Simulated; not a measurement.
# Geometry relaxation of GaNCl (part 1 of 3)

GaNCl (slab, 3 atoms in the cell), computed with DFT PBE+D3(BJ), scalar-relativistic, plane waves, PAW, PAW set soft_1, spin-polarised.

The input holds or restrains some coordinates. Forces given for the steps count only the free coordinates. Figures and captions count atoms from 1; the log counts them from 0 in places.

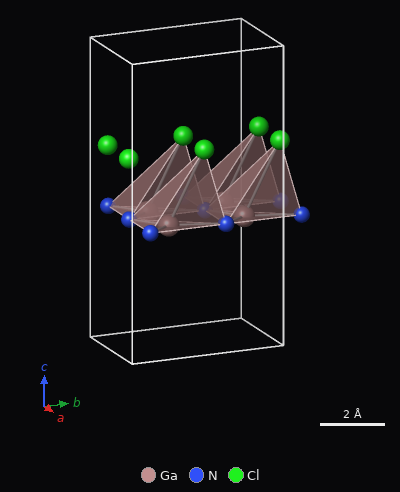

Figure 1. The structure as given in the input (polyhedral view of the 2 × 2 repeat of the cell, with the vacuum cut short, seen slightly off an axis; polyhedra are completed across the faces of the cell). An atom can appear more than once, as a periodic image.

## Input
```yaml
crystal:
  lattice:
    - [3.2065727982, 0.0, 0.0]
    - [-1.6032863991, 2.7769735023, 0.0]
    - [0.0, 0.0, 15.5]
  atoms:
    - { symbol: Ga, position: [0.3333333333, 0.6666666667, 0.2580645161] }
    - { symbol: "N", position: [0.6666666667, 0.3333333333, 0.2580645161] }
    - { symbol: Cl, position: [0.8333333333, 1.0, 0.4219354839], spin: 1.0 }
basis:
  ecutwfc: 420
kpoints:
  mp_grid: { grid: [9, 9, 1] }
hamiltonian:
  xc: pbe
  pseudopotentials: { kind: paw, paw: { folder: soft_1 } }
  dispersion: d3bj
scf:
  occupations: { method: gaussian, width: 0.05 }
output:
  forces: true
  eigenvalues: true
  populations: true
magnetization:
  spin_polarized: true
relax:
  adjacent_minimum: "off"
  f_tol: 0.025
  max_steps: 16
  constraints: [{ sites: [0, 1] }, { sites: [2], fix: xy }]
efield:
  axis: 3
  dipole_correction: true
  ramp_width: 0.04
```

Launch command:
```bash
dft run input.yaml --threads 1 --pin off --max-ram 3072MiB --backend cpu --events-out ev --progress --plain --runs-dir out
```

## What the program printed
```
Engine: dft, aarch64-unknown-linux-gnu
Pseudopotentials: kind: paw
Pseudopotential: Ga, paw, valence charge 13, recommended cutoff 420 eV (normal), [file]
Pseudopotential: N, paw, valence charge 5, recommended cutoff 420 eV (normal), [file]
Pseudopotential: Cl, paw, valence charge 7, recommended cutoff 420 eV (normal), [file]
Functional definition: PBE
  parameter kappa = 0.804
  parameter beta = 0.06672455060314922
  exchange = pbe_x(kappa = kappa, mu = beta*pi^2/3)
  correlation = pbe_c(beta = beta)
Crystal: 3 atoms, lattice volume = 138.021 Å³
Basis set: ecut = 420 eV, 2763 PW (Γ), exchange–correlation on 48×48×216 points (8 copies of the dense FFT grid, shifted against one another)
Bands: 17, of which v1, the nominal top of the filled ones, is band 13 counted from 1 (12 counted from 0)
Symmetry: 1 space group operations
k-points: 41 of 81 (time reversal used)
Non-local potential: Ga, projectors of the file, l = 0: 2, l = 1: 2, l = 2: 3, l = 3: 1
Non-local potential: N, projectors of the file, l = 0: 2, l = 1: 2, l = 2: 1
Non-local potential: Cl, projectors of the file, l = 0: 2, l = 1: 2, l = 2: 1
PAW form: soft (Blöchl's): semilocal exchange-correlation on the pseudo side does not see the compensation charge
PAW one-centre angular grid: Ga, 590 points (default); XC on 64 Gauss nodes
PAW one-centre angular grid: N, 110 points (default); XC on 64 Gauss nodes
PAW one-centre angular grid: Cl, 110 points (default); XC on 64 Gauss nodes
Initial density: superposition of atomic densities (neutral atoms: chi_scale 0, normalization atom)
Starting moments: Σ|m| = 1 μB on 1 of 3 sites
Initial wavefunctions: pseudopotential atomic-orbital guess
Functional: x = pbe(κ = 0.804, μ = 0.2195149727645171), c = pbe(β = 0.06672455060314922)
SCF iter   1: F=—  HF=-5249.087750 eV  |F-HF|=—  |Δ(HF+E_count)|=         —  Δρ=4.09e-2 (↑4.01e-2 ↓4.09e-2)  dr2=1.20e1  dr2_m=3.82e-2  M=0.728 μB ∫|m|=0.745 μB  β_m=0.30  ethr=3.10e-3  p=0.000 e·Å  D=1.90e-6 V/Å  ΔV_dip=-0.00 eV  dr2_dipole=8.15e-2  V_vac-E_F(+/−)=7.99/7.99 eV  ⟨swp⟩=7.4  Hψ=8768  notcnv=0
efield: sawtooth ramp at fractional position 0.8200 (placed from the atoms, in the widest stretch of the axis that holds none; the zero of the levels goes with the place), width 0.0400; the density the first Hamiltonian is built on has a dipole p = 0.000 e·Å; the dipole correction subtracts the counter field D = 1.90e-6 V/Å, which shifts the + side's vacuum level by -0.00 eV against the − side's; the planar-averaged density in the ramp window peaks in size at 5.1e-6 e/Å³
preconditioner: auto → LDOS  [metal: Δε(μ)=0.017 eV  Ē_g=14.990 eV  σ=0.050 eV  W_gap=0.19  n_scr=10 (ndim 8)  ℏωp=15.8 eV  f_vac=0.591  D(μ)=1.73/eV (n_scr^D=6)]
spin=Collinear: LDOS preconditioning applied to the charge; magnetization (m = ρ↑ − ρ↓) channel mixes plain (no charge-response kernel on spin).
SCF iter   2: F=—  HF=-5246.320965 eV  |F-HF|=—  |Δ(HF+E_count)|=    2.77e0  Δρ=1.26e-2 (↑1.17e-2 ↓1.26e-2)  dr2=3.83e-1  dr2_m=4.27e-2  M=0.924 μB ∫|m|=0.928 μB  β_m=0.30  ethr=3.10e-3  p=-0.064 e·Å  D=-8.39e-2 V/Å  ΔV_dip=1.30 eV  dr2_dipole=1.37e-2  V_vac-E_F(+/−)=7.63/6.32 eV  ⟨swp⟩=3.1  Hψ=3785  notcnv=0  defer=29  κ⁻¹=1.0e0(r=1)
SCF iter   3: F=—  HF=-5246.297983 eV  |F-HF|=—  |Δ(HF+E_count)|=   2.30e-2  Δρ=1.16e-2 (↑7.61e-3 ↓1.16e-2)  dr2=2.29e-1  dr2_m=4.75e-2  M=0.964 μB ∫|m|=0.969 μB  β_m=0.30  ethr=1.53e-3  p=-0.082 e·Å  D=-1.07e-1 V/Å  ΔV_dip=1.66 eV  dr2_dipole=4.60e-2  V_vac-E_F(+/−)=7.51/5.85 eV  ⟨swp⟩=2.2  Hψ=2330  notcnv=0  defer=19  κ⁻¹=4.0e-3(r=2)
SCF iter   4: F=—  HF=-5246.309285 eV  |F-HF|=—  |Δ(HF+E_count)|=   1.13e-2  Δρ=5.74e-3 (↑5.63e-3 ↓5.74e-3)  dr2=6.51e-2  dr2_m=2.17e-2  M=0.981 μB ∫|m|=0.989 μB  β_m=1.00  ethr=9.17e-4  p=-0.095 e·Å  D=-1.25e-1 V/Å  ΔV_dip=1.93 eV  dr2_dipole=8.33e-3  V_vac-E_F(+/−)=7.60/5.66 eV  ⟨swp⟩=2.4  Hψ=1730  notcnv=0  defer=19  κ⁻¹=3.8e-3(r=3)
SCF iter   5: F=—  HF=-5246.325193 eV  |F-HF|=—  |Δ(HF+E_count)|=   1.59e-2  Δρ=3.87e-3 (↑1.30e-3 ↓3.87e-3)  dr2=8.66e-2  dr2_m=6.44e-3  M=0.998 μB ∫|m|=1.015 μB  β_m=0.30  ethr=2.60e-4  p=-0.119 e·Å  D=-1.56e-1 V/Å  ΔV_dip=2.42 eV  dr2_dipole=2.56e-2  V_vac-E_F(+/−)=7.54/5.12 eV  ⟨swp⟩=3.5  Hψ=2584  notcnv=0  defer=19  κ⁻¹=8.3e-5(r=4)
SCF iter   6: F=—  HF=-5246.323555 eV  |F-HF|=—  |Δ(HF+E_count)|=   1.64e-3  Δρ=1.22e-3 (↑1.22e-3 ↓9.96e-4)  dr2=1.18e-2  dr2_m=1.09e-3  M=0.982 μB ∫|m|=1.006 μB  β_m=1.00  ethr=2.60e-4  p=-0.128 e·Å  D=-1.68e-1 V/Å  ΔV_dip=2.61 eV  dr2_dipole=4.32e-3  V_vac-E_F(+/−)=7.59/4.98 eV  ⟨swp⟩=2.4  Hψ=1911  notcnv=0  defer=19  κ⁻¹=2.6e-5(r=5)
SCF iter   7: F=—  HF=-5246.324153 eV  |F-HF|=—  |Δ(HF+E_count)|=   5.98e-4  Δρ=1.22e-3 (↑6.42e-4 ↓1.22e-3)  dr2=1.69e-2  dr2_m=2.44e-4  M=0.985 μB ∫|m|=1.014 μB  β_m=0.30  ethr=4.70e-5  p=-0.136 e·Å  D=-1.78e-1 V/Å  ΔV_dip=2.76 eV  dr2_dipole=4.20e-3  V_vac-E_F(+/−)=7.59/4.83 eV  ⟨swp⟩=2.6  Hψ=2119  notcnv=0  defer=20  κ⁻¹=1.6e-5(r=6)
SCF iter   8: F=—  HF=-5246.324410 eV  |F-HF|=—  |Δ(HF+E_count)|=   2.57e-4  Δρ=8.00e-4 (↑5.67e-4 ↓8.00e-4)  dr2=9.21e-3  dr2_m=6.98e-5  M=0.981 μB ∫|m|=1.012 μB  β_m=1.00  ethr=4.70e-5  p=-0.137 e·Å  D=-1.80e-1 V/Å  ΔV_dip=2.79 eV  dr2_dipole=2.28e-3  V_vac-E_F(+/−)=7.60/4.80 eV  ⟨swp⟩=1.0  Hψ=1422  notcnv=0  defer=20  κ⁻¹=3.4e-6(r=7)
SCF iter   9: F=—  HF=-5246.324346 eV  |F-HF|=—  |Δ(HF+E_count)|=   6.33e-5  Δρ=6.76e-4 (↑3.22e-4 ↓6.76e-4)  dr2=3.27e-4  dr2_m=2.82e-4  M=0.967 μB ∫|m|=1.003 μB  β_m=1.00  ethr=3.68e-5  p=-0.141 e·Å  D=-1.85e-1 V/Å  ΔV_dip=2.87 eV  dr2_dipole=3.54e-5  V_vac-E_F(+/−)=7.62/4.75 eV  ⟨swp⟩=2.3  Hψ=1621  notcnv=0  defer=20  κ⁻¹=3.4e-7(r=8)
SCF iter  10: F=—  HF=-5246.324978 eV  |F-HF|=—  |Δ(HF+E_count)|=   6.32e-4  Δρ=4.66e-4 (↑8.84e-5 ↓4.66e-4)  dr2=1.18e-3  dr2_m=5.40e-5  M=0.967 μB ∫|m|=1.002 μB  β_m=1.00  ethr=1.31e-6  p=-0.141 e·Å  D=-1.85e-1 V/Å  ΔV_dip=2.87 eV  dr2_dipole=2.86e-4  V_vac-E_F(+/−)=7.63/4.76 eV  ⟨swp⟩=2.0  Hψ=2793  notcnv=0  defer=19  κ⁻¹=5.6e-6(r=8)
SCF iter  11: F=—  HF=-5246.324994 eV  |F-HF|=—  |Δ(HF+E_count)|=   1.62e-5  Δρ=1.82e-4 (↑1.82e-4 ↓1.56e-4)  dr2=3.66e-4  dr2_m=5.79e-6  M=0.972 μB ∫|m|=1.005 μB  β_m=1.00  ethr=1.31e-6  p=-0.140 e·Å  D=-1.83e-1 V/Å  ΔV_dip=2.84 eV  dr2_dipole=7.16e-5  V_vac-E_F(+/−)=7.62/4.78 eV  ⟨swp⟩=1.7  Hψ=1493  notcnv=0  defer=19  κ⁻¹=1.8e-5(r=8)
SCF iter  12: F=—  HF=-5246.324994 eV  |F-HF|=—  |Δ(HF+E_count)|=   9.30e-8  Δρ=1.06e-4 (↑1.06e-4 ↓6.77e-5)  dr2=1.61e-5  dr2_m=8.90e-6  M=0.975 μB ∫|m|=1.009 μB  β_m=1.20  ethr=1.31e-6  p=-0.140 e·Å  D=-1.83e-1 V/Å  ΔV_dip=2.84 eV  dr2_dipole=3.72e-6  V_vac-E_F(+/−)=7.62/4.78 eV  ⟨swp⟩=1.0  Hψ=1400  notcnv=0  defer=19
Mixer restart at iter 12: flushing history
spin-set hold released at iteration 12 (site moments contracting): the magnetisation degrees of freedom join the quasi-Newton model from the next iteration; the mixer history was flushed
iter 13 did not close the SCF: its close was put off for a magnetic moment that had not settled (scf_convergence_deferred on its scf_iter line)
SCF iter  13: F=-5246.325007 eV  HF=-5246.325004 eV  |F-HF|=2.40e-6  |Δ(HF+E_count)|=   9.87e-6  Δρ=6.62e-5 (↑2.79e-5 ↓6.62e-5)  dr2=1.22e-5  dr2_m=2.25e-6  M=0.977 μB ∫|m|=1.010 μB  β_m=0.49  ethr=6.25e-8  p=-0.140 e·Å  D=-1.83e-1 V/Å  ΔV_dip=2.84 eV  dr2_dipole=2.72e-6  V_vac-E_F(+/−)=7.62/4.78 eV  ⟨swp⟩=9.6  Hψ=7795  notcnv=0
density mixer auto → msr1: a metal under ldos (density of states about μ 1.17 of a free-electron gas's, 10 screened modes)
SCF iter  14: F=—  HF=-5246.325016 eV  |F-HF|=—  |Δ(HF+E_count)|=   1.20e-5  Δρ=5.78e-5 (↑1.94e-5 ↓5.78e-5)  dr2=1.35e-5  dr2_m=1.52e-6  M=0.977 μB ∫|m|=1.011 μB  β_m=0.74  ethr=4.89e-8  p=-0.140 e·Å  D=-1.83e-1 V/Å  ΔV_dip=2.84 eV  dr2_dipole=3.28e-6  V_vac-E_F(+/−)=7.61/4.77 eV  ⟨swp⟩=5.3  Hψ=5783  notcnv=0
SCF iter  15: F=—  HF=-5246.325017 eV  |F-HF|=—  |Δ(HF+E_count)|=   9.43e-7  Δρ=4.08e-5 (↑1.31e-5 ↓4.08e-5)  dr2=8.93e-6  dr2_m=6.33e-7  M=0.976 μB ∫|m|=1.011 μB  β_m=0.87  ethr=4.89e-8  p=-0.140 e·Å  D=-1.83e-1 V/Å  ΔV_dip=2.84 eV  dr2_dipole=2.18e-6  V_vac-E_F(+/−)=7.62/4.77 eV  ⟨swp⟩=8.3  Hψ=5945  notcnv=0
SCF iter  16: F=-5246.325018 eV  HF=-5246.325019 eV  |F-HF|=3.74e-7  |Δ(HF+E_count)|=   1.54e-6  Δρ=1.45e-5 (↑7.78e-6 ↓1.45e-5)  dr2=8.11e-7  dr2_m=1.10e-7  M=0.976 μB ∫|m|=1.010 μB  ethr=3.57e-8  p=-0.140 e·Å  D=-1.83e-1 V/Å  ΔV_dip=2.84 eV  dr2_dipole=1.92e-7  V_vac-E_F(+/−)=7.62/4.77 eV  ⟨swp⟩=7.4  Hψ=5458  notcnv=0
SCF 1 converged in 16 iterations: F = -5246.325018 eV  dr2 = 8.11e-7
  greatest PAW one-centre occupation: 0.996 electrons in one spin orbital (limit 2), on the Ga atom at site 0 (counted from 0), in its partial waves of l = 2
relax step   1: F+E_penalty+E_count = -5246.32501839 eV  Δ(F+E_penalty+E_count) = +0.000e0 eV  max|allowed force component| = 2.432e-1 eV/Å  Δτ_max = 0.0000 Å  (16 SCF iters, dr2 threshold 1.56e-5 eV, accepted)
Initial density: handed on by an earlier stage of this run
Starting moments: Σ|m| = 1 μB on 1 of 3 sites; this step starts from the density that it was given
Initial wavefunctions: those handed on with the density
iter 1 solved again at ethr=1.17e-4 eV; its pass at ethr=3.10e-3 eV (dr2=2.93e-2 eV) is discarded
SCF iter   1: F=—  HF=-5246.345746 eV  |F-HF|=—  |Δ(HF+E_count)|=         —  Δρ=3.67e-3 (↑1.32e-3 ↓3.67e-3)  dr2=2.92e-2  dr2_m=5.20e-3  M=0.894 μB ∫|m|=0.941 μB  β_m=1.20  ethr=1.17e-4  p=-0.140 e·Å  D=-1.83e-1 V/Å  ΔV_dip=2.84 eV  dr2_dipole=4.55e-3  V_vac-E_F(+/−)=7.65/4.81 eV  ⟨swp⟩=1.3  Hψ=5983  notcnv=0  defer=17
efield: sawtooth ramp at fractional position 0.8200 (handed on by an earlier solve), width 0.0400; the density the first Hamiltonian is built on has a dipole p = -0.140 e·Å; the dipole correction subtracts the counter field D = -1.83e-1 V/Å, which shifts the + side's vacuum level by +2.84 eV against the − side's; the planar-averaged density in the ramp window peaks in size at 6.0e-6 e/Å³
preconditioner: auto → LDOS  [metal: Δε(μ)=0.010 eV  Ē_g=14.580 eV  σ=0.050 eV  W_gap=0.11  n_scr=10 (ndim 8)  ℏωp=15.8 eV  f_vac=0.600  D(μ)=2.64/eV (n_scr^D=8)]
spin=Collinear: LDOS preconditioning applied to the charge; magnetization (m = ρ↑ − ρ↓) channel mixes plain (no charge-response kernel on spin).
SCF iter   2: F=—  HF=-5246.350261 eV  |F-HF|=—  |Δ(HF+E_count)|=   4.52e-3  Δρ=2.33e-3 (↑1.96e-3 ↓2.33e-3)  dr2=5.93e-2  dr2_m=5.47e-4  M=0.848 μB ∫|m|=0.886 μB  β_m=0.39  ethr=1.17e-4  p=-0.140 e·Å  D=-1.84e-1 V/Å  ΔV_dip=2.85 eV  dr2_dipole=1.21e-2  V_vac-E_F(+/−)=7.70/4.85 eV  ⟨swp⟩=2.5  Hψ=2034  notcnv=0  defer=17
density mixer auto → msr1: a metal under ldos (density of states about μ 1.22 of a free-electron gas's, 10 screened modes)
SCF iter   3: F=—  HF=-5246.347873 eV  |F-HF|=—  |Δ(HF+E_count)|=   2.39e-3  Δρ=2.07e-3 (↑1.02e-3 ↓2.07e-3)  dr2=2.77e-2  dr2_m=9.70e-4  M=0.880 μB ∫|m|=0.918 μB  β_m=0.70  ethr=1.17e-4  p=-0.140 e·Å  D=-1.84e-1 V/Å  ΔV_dip=2.85 eV  dr2_dipole=5.70e-3  V_vac-E_F(+/−)=7.70/4.85 eV  ⟨swp⟩=2.0  Hψ=1574  notcnv=0  defer=17
SCF iter   4: F=—  HF=-5246.346539 eV  |F-HF|=—  |Δ(HF+E_count)|=   1.33e-3  Δρ=5.73e-4 (↑4.91e-4 ↓5.73e-4)  dr2=2.29e-3  dr2_m=1.93e-4  M=0.918 μB ∫|m|=0.951 μB  β_m=0.77  ethr=1.11e-4  p=-0.140 e·Å  D=-1.83e-1 V/Å  ΔV_dip=2.84 eV  dr2_dipole=5.59e-4  V_vac-E_F(+/−)=7.72/4.88 eV  ⟨swp⟩=1.5  Hψ=1412  notcnv=0  defer=17
SCF iter   5: F=—  HF=-5246.347425 eV  |F-HF|=—  |Δ(HF+E_count)|=   8.86e-4  Δρ=1.86e-4 (↑1.86e-4 ↓1.84e-4)  dr2=2.72e-5  dr2_m=3.68e-5  M=0.935 μB ∫|m|=0.966 μB  β_m=0.87  ethr=9.17e-6  p=-0.139 e·Å  D=-1.82e-1 V/Å  ΔV_dip=2.82 eV  dr2_dipole=3.11e-6  V_vac-E_F(+/−)=7.71/4.89 eV  ⟨swp⟩=2.1  Hψ=1750  notcnv=0  defer=20
SCF iter   6: F=—  HF=-5246.347573 eV  |F-HF|=—  |Δ(HF+E_count)|=   1.48e-4  Δρ=1.17e-4 (↑1.06e-4 ↓1.17e-4)  dr2=7.97e-5  dr2_m=1.06e-5  M=0.938 μB ∫|m|=0.970 μB  β_m=0.87  ethr=1.09e-7  p=-0.139 e·Å  D=-1.82e-1 V/Å  ΔV_dip=2.82 eV  dr2_dipole=1.87e-5  V_vac-E_F(+/−)=7.71/4.89 eV  ⟨swp⟩=3.0  Hψ=3062  notcnv=0  defer=20
SCF iter   7: F=—  HF=-5246.347574 eV  |F-HF|=—  |Δ(HF+E_count)|=   1.24e-6  Δρ=4.72e-5 (↑4.72e-5 ↓4.65e-5)  dr2=1.52e-5  dr2_m=1.67e-6  M=0.938 μB ∫|m|=0.971 μB  β_m=0.91  ethr=1.09e-7  p=-0.139 e·Å  D=-1.82e-1 V/Å  ΔV_dip=2.83 eV  dr2_dipole=3.29e-6  V_vac-E_F(+/−)=7.71/4.89 eV  ⟨swp⟩=2.0  Hψ=2161  notcnv=0  defer=20
iter 8 did not close the SCF: its close was put off for a magnetic moment that had not settled (scf_convergence_deferred on its scf_iter line)
SCF iter   8: F=-5246.347576 eV  HF=-5246.347577 eV  |F-HF|=5.52e-7  |Δ(HF+E_count)|=   2.40e-6  Δρ=1.73e-5 (↑1.71e-5 ↓1.73e-5)  dr2=5.75e-7  dr2_m=2.44e-7  M=0.938 μB ∫|m|=0.971 μB  β_m=0.85  ethr=1.48e-8  p=-0.139 e·Å  D=-1.82e-1 V/Å  ΔV_dip=2.83 eV  dr2_dipole=1.91e-8  V_vac-E_F(+/−)=7.71/4.89 eV  ⟨swp⟩=6.8  Hψ=8043  notcnv=0
iter 9 did not close the SCF: its close was put off for a magnetic moment that had not settled (scf_convergence_deferred on its scf_iter line)
SCF iter   9: F=-5246.347577 eV  HF=-5246.347577 eV  |F-HF|=2.69e-7  |Δ(HF+E_count)|=   2.13e-7  Δρ=1.17e-5 (↑9.90e-6 ↓1.17e-5)  dr2=1.68e-7  dr2_m=9.25e-8  M=0.938 μB ∫|m|=0.971 μB  β_m=0.77  ethr=2.30e-9  p=-0.139 e·Å  D=-1.83e-1 V/Å  ΔV_dip=2.83 eV  dr2_dipole=8.52e-9  V_vac-E_F(+/−)=7.72/4.89 eV  ⟨swp⟩=3.7  Hψ=5936  notcnv=0
SCF iter  10: F=-5246.347577 eV  HF=-5246.347577 eV  |F-HF|=6.88e-9  |Δ(HF+E_count)|=   1.62e-8  Δρ=5.23e-6 (↑4.88e-6 ↓5.23e-6)  dr2=6.46e-8  dr2_m=2.32e-8  M=0.938 μB ∫|m|=0.971 μB  ethr=6.71e-10  p=-0.139 e·Å  D=-1.83e-1 V/Å  ΔV_dip=2.83 eV  dr2_dipole=8.68e-9  V_vac-E_F(+/−)=7.72/4.89 eV  ⟨swp⟩=2.6  Hψ=4951  notcnv=0
SCF 2 converged in 10 iterations: F = -5246.347577 eV  dr2 = 6.46e-8
relax step   2: F+E_penalty+E_count = -5246.34757679 eV  Δ(F+E_penalty+E_count) = -2.256e-2 eV  max|allowed force component| = 1.623e-1 eV/Å  Δτ_max = 0.1103 Å  (10 SCF iters, dr2 threshold 3.70e-6 eV, accepted)
iter 1 solved again at ethr=3.09e-4 eV; its pass at ethr=3.10e-3 eV (dr2=7.73e-2 eV) is discarded
```

Cost: the PBE+D3(BJ) relaxation behind this (3 atoms in its input) took 1.7 min (wall time) on one thread of Arm Neoverse V2, with a peak memory of 0.48 GiB. The host was shared, and the program was a development build.
